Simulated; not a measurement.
GdRh: single-point calculation

GdRh (Pm-3m, 2 atoms in the cell), computed with DFT PBE+U, scalar-relativistic, plane waves, PAW, Ueff = 6 eV on Gd f, spin-polarised.

The structure was built on a prototype by a generator; it need not be a known phase. It belongs to a series of runs on one base structure; here: coarse mesh, to find the state of the open shells. Figures and captions count atoms from 1; the log counts them from 0 in places.

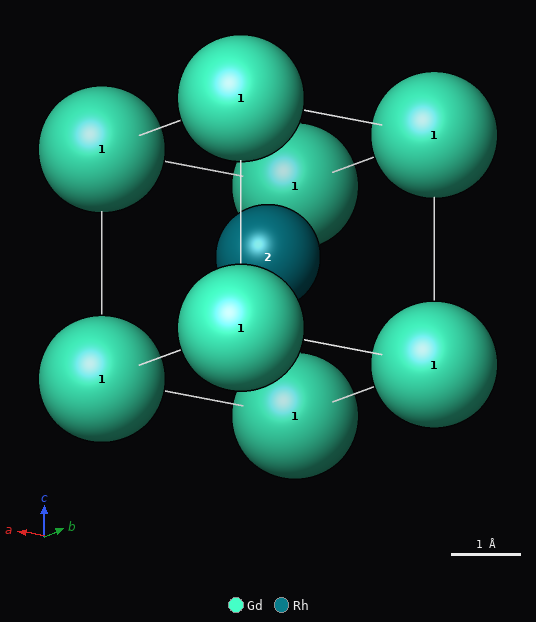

The structure as given in the input (spheres-only view of the cell of the calculation, set on other vectors, seen at an oblique angle; atoms are numbered from 1 in the order of the input).

**Key numbers**

```tsv
quantity	value
outcome	converged
space group (tolerance 0.01 Å)	Pm-3m (221)
electrons treated	35
free energy	−15736.4825 eV
Fermi energy	16.924 eV
gap on the k-point mesh	none (metallic)
net moment of the cell	7.04 μB
integrated absolute moment	7.42 μB
pressure	0.03 GPa
largest force (length of the vector)	under 0.001 eV/Å
hardware	4 threads of Arm Neoverse N1, 24 GiB of memory available, shared host
wall time	5.4 s (CPU time 19 s)
peak memory	0.48 GiB
```

**Remarks**

The electronic state found may not be the lowest one. The program warns: the k-point mesh lowers the symmetry that the run can use. DFT+U on an f shell has many self-consistent states, and spin–orbit coupling is left out here.

**Input**
```yaml
crystal:
  lattice:
    - [3.4743844596, 0.0, 0.0]
    - [0.0, 4.9135216236, 0.0]
    - [0.0, 2.4567608118, 2.4567608118]
  atoms:
    - { symbol: Gd, position: [0.0, 0.0, 0.0], spin: 7.78 }
    - { symbol: Rh, position: [0.5, 0.5, 0.0], spin: -0.16 }
basis:
  ecutwfc: 420
kpoints:
  mp_grid: { grid: [5, 4, 7] }
hamiltonian:
  xc: pbe
  hubbard: { sites: [{ species: Gd, l: f, u_eff: 6.0 }] }
scf:
  occupations: { method: gaussian, width: 0.1 }
output:
  forces: true
  stress: true
  eigenvalues: true
  hubbard: { sites: [{ species: Gd, l: f }] }
  populations: true
magnetization:
  spin_polarized: true
```

Run as:
```bash
dft run input.yaml --threads 4 --pin off --max-ram 10240MiB --backend cpu --events-out ev --progress --plain --runs-dir out
```

**What the program printed**
```
Warning: crystal.symmetry: narrowed to the stabiliser of the k-point mesh — unitary ops 48 → 4; excluded 44 operations that carry a point of the 5×4×7 mesh (shift [0, 0, 0]) off the mesh (the run samples exactly the mesh kpoints.mp_grid names, as under crystal.symmetry.detect: false, and its converged state has the mesh's symmetry, not the crystal's; ε∞, the Born charges and the force constants of a linear response (`dielectric:` by the response, `phonons.method: dfpt`) are averaged over those of the crystal's operations that the state keeps within a tolerance, where `mesh_tensors`, `unaveraged_element` or `gamma_mean_max_change_ev_ang2` stands beside them; a row that `dielectric.field_direction` solves alone is averaged likewise, with nothing beside; a Γ-centred mesh of equal divisions is mapped onto itself by every operation and keeps the whole group, as does a half-shifted one under kpoints.further_shifts: images)
Warning: where an SCF of this run starts from atoms to list the orders of its open shells, Gd (site 0, from 0) starts with 6.64 μB on its 4f shell and 0.64 μB on its 5d shell, in the place of the 7.78 μB that the deck gives it: its open shells can hold no more by Hund's first rule. To start from spheres of the given moment, type scf.initial_density.shell_occupations: []
Gd: projections on atomic orbitals take those of the free atom [Kr 4d10] 4f7 5s2 5p6 5d1 6s2, of charge +0.00 (hamiltonian.pseudopotentials.projection_atoms); the dataset's partial waves leave at most 2.5e-4 of an orbital's norm unspanned inside its sphere
Rh: projections on atomic orbitals take those of the free atom [Ar 3d10] 4s2 4p6 4d8 5s1, of charge +0.00 (hamiltonian.pseudopotentials.projection_atoms); the dataset's partial waves leave at most 8.9e-6 of an orbital's norm unspanned inside its sphere
Engine: dft, aarch64-unknown-linux-gnu
Pseudopotentials: kind: paw
Pseudopotential: Gd, paw, valence charge 18, recommended cutoff 420 eV (normal), Gd.paw
Pseudopotential: Rh, paw, valence charge 17, recommended cutoff 420 eV (normal), Rh.paw
Functional definition: PBE
  parameter kappa = 0.804
  parameter beta = 0.06672455060314922
  exchange = pbe_x(kappa = kappa, mu = beta*pi^2/3)
  correlation = pbe_c(beta = beta)
Crystal: 2 atoms, lattice volume = 41.941 Å³
Basis set: ecut = 420 eV, 799 PW (Γ), exchange–correlation on 48×72×48 points (8 copies of the dense FFT grid, shifted against one another)
Bands: 26, of which v1, the nominal top of the filled ones, is band 18 counted from 1 (17 counted from 0)
Symmetry: 4 space group operations
k-points: 45 of 140
Non-local potential: Gd, projectors of the file, l = 0: 3, l = 1: 2, l = 2: 2, l = 3: 3
Non-local potential: Rh, projectors of the file, l = 0: 3, l = 1: 2, l = 2: 2, l = 3: 1
PAW form: soft (Blöchl's): semilocal exchange-correlation on the pseudo side does not see the compensation charge
PAW one-centre angular grid: Gd, 590 points (default); XC on 64 Gauss nodes
PAW one-centre angular grid: Rh, 590 points (default); XC on 64 Gauss nodes
Initial density: superposition of atomic densities (chi_scale 0.1, normalization cell, long waves kept (reshape's long-wave potential 0.00 eV rms))
Starting moments: Σ|m| = 7.94 μB on 2 of 2 sites
Initial wavefunctions: pseudopotential atomic-orbital guess
Functional: x = pbe(κ = 0.804, μ = 0.2195149727645171), c = pbe(β = 0.06672455060314922)
SCF iter   1: F=—  HF=-15742.567399 eV  |F-HF|=—  |Δ(HF+E_count)|=         —  Δρ=1.59e-1 (↑1.59e-1 ↓1.44e-1)  dr2=6.52e1  dr2_m=1.84e-1  M=6.963 μB ∫|m|=7.598 μB  β_m=0.30  ethr=3.10e-3  ⟨swp⟩=5.4  Hψ=8536  notcnv=0
Mixer restart at iter 1: flushing history
preconditioner: auto → Kerker (q_TF=auto, 2.647 Å⁻¹)  [metal: Δε(μ)=0.043 eV  Ē_g=11.321 eV  σ=0.100 eV  W_gap=0.24  n_scr=18 (ndim 8)  ℏωp=28.7 eV  f_vac=0.000  D(μ)=0.87/eV (n_scr^D=6)]
spin=Collinear: Kerker preconditioning applied to the charge; magnetization (m = ρ↑ − ρ↓) channel mixes plain (no charge-response kernel on spin).
SCF iter   2: F=—  HF=-15735.410543 eV  |F-HF|=—  |Δ(HF+E_count)|=    7.16e0  Δρ=3.21e-2 (↑1.89e-2 ↓3.21e-2)  dr2=1.45e-1  dr2_m=1.91e-1  M=7.043 μB ∫|m|=7.366 μB  β_m=0.30  ethr=3.10e-3  ⟨swp⟩=3.2  Hψ=5912  notcnv=0  defer=96
SCF iter   3: F=—  HF=-15735.775154 eV  |F-HF|=—  |Δ(HF+E_count)|=   3.65e-1  Δρ=2.62e-2 (↑1.62e-2 ↓2.62e-2)  dr2=8.85e-2  dr2_m=1.36e-1  M=7.048 μB ∫|m|=7.368 μB  β_m=0.65  ethr=4.14e-4  ⟨swp⟩=2.6  Hψ=5542  notcnv=0  defer=103
SCF iter   4: F=—  HF=-15736.474824 eV  |F-HF|=—  |Δ(HF+E_count)|=   7.00e-1  Δρ=7.41e-3 (↑3.80e-3 ↓7.41e-3)  dr2=5.55e-2  dr2_m=1.62e-3  M=7.044 μB ∫|m|=7.389 μB  β_m=0.64  ethr=2.53e-4  ⟨swp⟩=2.4  Hψ=4666  notcnv=0  defer=101
SCF iter   5: F=—  HF=-15736.485097 eV  |F-HF|=—  |Δ(HF+E_count)|=   1.03e-2  Δρ=1.92e-3 (↑1.92e-3 ↓1.59e-3)  dr2=6.22e-3  dr2_m=5.91e-5  M=7.043 μB ∫|m|=7.401 μB  β_m=0.82  ethr=1.59e-4  ⟨swp⟩=2.5  Hψ=4212  notcnv=0  defer=101
SCF iter   6: F=—  HF=-15736.482451 eV  |F-HF|=—  |Δ(HF+E_count)|=   2.65e-3  Δρ=8.70e-4 (↑4.65e-4 ↓8.70e-4)  dr2=9.09e-4  dr2_m=3.63e-5  M=7.042 μB ∫|m|=7.411 μB  β_m=0.87  ethr=1.78e-5  ⟨swp⟩=2.6  Hψ=4990  notcnv=0  defer=101
SCF iter   7: F=—  HF=-15736.482455 eV  |F-HF|=—  |Δ(HF+E_count)|=   3.98e-6  Δρ=2.64e-4 (↑2.64e-4 ↓1.75e-4)  dr2=6.28e-5  dr2_m=4.80e-6  M=7.042 μB ∫|m|=7.416 μB  β_m=0.94  ethr=2.60e-6  ⟨swp⟩=2.6  Hψ=3641  notcnv=0  defer=101
SCF iter   8: F=—  HF=-15736.482457 eV  |F-HF|=—  |Δ(HF+E_count)|=   1.53e-6  Δρ=9.63e-5 (↑9.63e-5 ↓7.53e-5)  dr2=4.19e-6  dr2_m=1.18e-6  M=7.041 μB ∫|m|=7.418 μB  β_m=0.97  ethr=1.79e-7  ⟨swp⟩=2.0  Hψ=3542  notcnv=0  defer=101
SCF iter   9: F=—  HF=-15736.482459 eV  |F-HF|=—  |Δ(HF+E_count)|=   2.64e-6  Δρ=3.06e-5 (↑3.06e-5 ↓1.77e-5)  dr2=2.38e-7  dr2_m=1.78e-7  M=7.041 μB ∫|m|=7.419 μB  β_m=0.98  ethr=1.20e-8  ⟨swp⟩=2.0  Hψ=3319  notcnv=0  defer=101
SCF iter  10: F=-15736.482459 eV  HF=-15736.482460 eV  |F-HF|=2.79e-8  |Δ(HF+E_count)|=   2.08e-7  Δρ=1.10e-5 (↑3.76e-6 ↓1.10e-5)  dr2=4.58e-8  dr2_m=1.72e-8  M=7.041 μB ∫|m|=7.420 μB  ethr=2.86e-10  ⟨swp⟩=8.9  Hψ=11432  notcnv=0
SCF 1 converged in 10 iterations: F = -15736.482459 eV  dr2 = 4.58e-8
  greatest PAW one-centre occupation: 1.000 electrons in one spin orbital (limit 2), on the Rh atom at site 1 (counted from 0), in its partial waves of l = 0
```

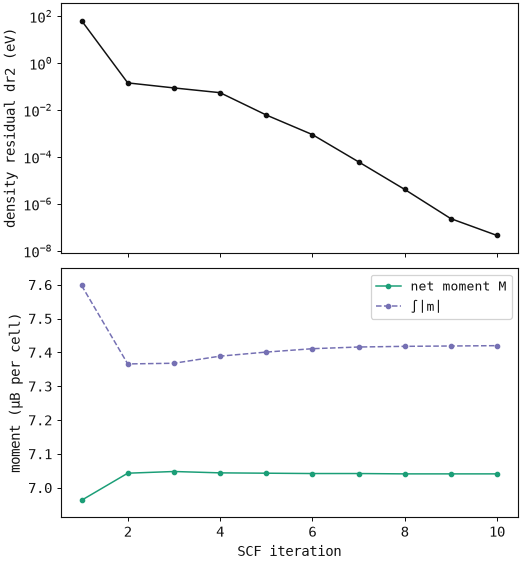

Convergence of the self-consistent field: density residual dr2 and magnetic moment against the SCF iteration. The residual falls at every step. The net moment stays at 7.0 μB per cell.

```
SCF converged after 10 iterations
Magnetization: 7.0411 μB (21.0206 up, 13.9794 down)
Absolute magnetization: 7.4202 μB (∫|ρ↑−ρ↓|, with the PAW one-centre terms)
Spin contamination: 0.0416 ħ² per cell (⟨S²⟩ above its minimum at these occupations)
Per-site moments (μB) at R_I (Å): [(7.075269379814569, 1.241173396856696), (-0.18512427784784546, 1.241173396856696)]
Free energy (F): -15736.482459 eV
Harris-Foulkes:  -15736.482460 eV  (|F-HF|=2.79e-8)
Internal energy: -15736.478893 eV  (E = F + TS)
E sigma→0 (E₀):  -15736.480676 eV
Entropy (-TS):   -0.003566 eV (-1.783 meV/atom)
Fermi energy:    16.924462 eV
--- Per-component energies (eV) ---
  E_band       = -132.667940
  E_kinetic    = 980.611001
  E_local      = -3665.727638  (includes V_loc(G=0)·N_el)
  E_nonlocal   = 642.960872
  E_hartree    = 1419.536546
  E_xc         = -456.746534
  E_vxc        = -533.428409  (∫ρ·V_xc dr)
  E_hubbard    = 0.101215  (on-site DFT+U / exact-exchange correction)
  E_vhub       = -20.876242  (the Hubbard potential's part of the band-sum identity)
  E_paw        = -10035.978953  (= ΣΔE_a)
  E_vpaw       = -375.270262  (= ΣTr[D̂ρ^β])
  E_aug_tail   = 0.000877  (compensation charges beyond the density's cutoff)
  E_ewald      = -4621.236280
  E_smearing   = -0.003566  (= −TS)
  E_closure    = 0.000000  (closes the sum)
  Σ components = -15736.482459   (vs F -15736.482459, Δ=0.00e0)
--- Forces (eV/Å), atoms counted from 1 ---
  atom   1  Gd     0.00000000     0.00000000     0.00000000
  atom   2  Rh     0.00000000     0.00000000     0.00000000
  max |Σ_I F_I| component: 0.00e0 eV/Å
--- Stress (GPa, compression-positive) ---
       -0.155451       0.000000       0.000000
        0.000000       0.261186       0.327988
        0.000000       0.327988      -0.022485
  P = ⅓ Tr σ = 0.0278 GPa (0.278 kbar)
--- Band table (eV; the first three rows and the last of 90) ---
  k-point 0 ↑: bands = ["-60.8476", "-28.7649", "-28.7539", "-28.7526", "-28.1058", "-5.2632", "-5.2596", "-5.2584", "9.2270", "9.2289", "9.2314", "9.2639", "9.2650", "9.2651", "9.2941", "11.0836", "13.1931", "13.1995", "15.3818", "15.3819", "15.3868", "18.8175", "18.8220", "22.6189", "22.6210", "22.6215"]
  k-point 1 ↑: bands = ["-60.8473", "-28.7797", "-28.7584", "-28.7516", "-28.0808", "-5.3776", "-5.3498", "-5.2459", "9.2107", "9.2300", "9.2422", "9.2478", "9.2521", "9.2680", "9.2840", "11.8276", "13.5522", "13.6820", "15.2077", "15.3431", "15.6154", "18.5432", "18.8868", "20.3147", "20.7882", "22.4067"]
  k-point 2 ↑: bands = ["-60.8465", "-28.7939", "-28.7677", "-28.7498", "-28.0469", "-5.5866", "-5.5476", "-5.2086", "9.1877", "9.2102", "9.2354", "9.2512", "9.2561", "9.2756", "9.2983", "13.1241", "13.8787", "14.8001", "14.9051", "15.3647", "15.5454", "18.1580", "18.8083", "19.0680", "20.2920", "22.1284"]
  k-point 44 ↓: bands = ["-60.9881", "-28.9295", "-28.9245", "-28.9016", "-24.9228", "-3.5028", "-3.4657", "-2.8831", "13.3011", "13.6532", "14.5356", "14.6287", "15.9137", "16.8191", "18.5802", "19.2267", "20.0584", "20.3653", "20.4156", "20.4756", "20.6107", "20.6551", "20.6793", "20.7702", "22.6313", "22.9994"]
Occupation matrices written to [file]
--- Löwdin populations: 2 sites ---
  site symbol       q [e]    m [muB]
     0     Gd     17.8263     7.2345
     1     Rh     17.0868    -0.2001
  spilling = 0.002481 (of n_electrons = 35.000000)
--- Occupation matrices: 1 shell (run DFT+U table (all-electron-ortho-atomic); ε = 9.98e-5) ---
  Gd0 f_4F: site group Oh (m-3m)
  Gd0 f_4F up     Tr n = 6.9962  λ = 0.999 0.999 0.999 0.999 1.000 1.000 1.000  [4× x(x2-3y2) 0.25 (T1u 0.75) T1u(0.75) | 3× xyz 0.33 (T2u 1.00) T2u(1.00)]
  Gd0 f_4F dn     Tr n = 0.0301  λ = 0.003 0.003 0.003 0.005 0.005 0.005 0.007  [3× z(x2-y2) 0.32 (T1u 1.00) T1u(1.00) | 3× xyz 0.33 (T2u 1.00) T2u(1.00) | xz2 0.62 (A2u 1.00) A2u(1.00)]
  Tr n, λ and their labels are of the run-group-symmetrised matrices; stabiliser: 4 of 96 elements of G0×{1,Θ} (closed), max defect 8.3e-16 at τ = 2.1e-5
```

**File populations.tsv**
```
# site	symbol	l	j	q_up	q_dn
# orbitals = lowdin
# n_electrons = 35.000000
# spilling = 0.002481
# projection_atom_Gd: [Kr 4d10] 4f7 5s2 5p6 5d1 6s2
# projection_atom_Rh: [Ar 3d10] 4s2 4p6 4d8 5s1
0	Gd	0_5S	-	0.976824	0.979677
0	Gd	0_6S	-	0.351892	0.320843
0	Gd	1_5P	-	2.985060	2.974865
0	Gd	2_5D	-	1.219213	0.984485
0	Gd	3_4F	-	6.997442	0.036040
1	Rh	0_4S	-	0.990702	0.990364
1	Rh	0_5S	-	0.352060	0.367714
1	Rh	1_4P	-	2.988043	2.985903
1	Rh	2_4D	-	4.112564	4.299470
```

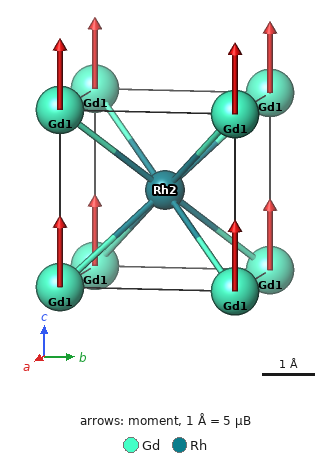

Magnetic moments of the sites as red arrows (ball-and-stick view of the cell of the calculation, set on other vectors, seen slightly off an axis; atoms are numbered from 1 in the order of the input); small moments hardly show. The run is collinear, so the axis drawn is arbitrary. Site moments: Gd1 (7.08 μB); Rh2 (−0.19 μB). They are counted near the atoms and needn't add up to the moment of the cell.
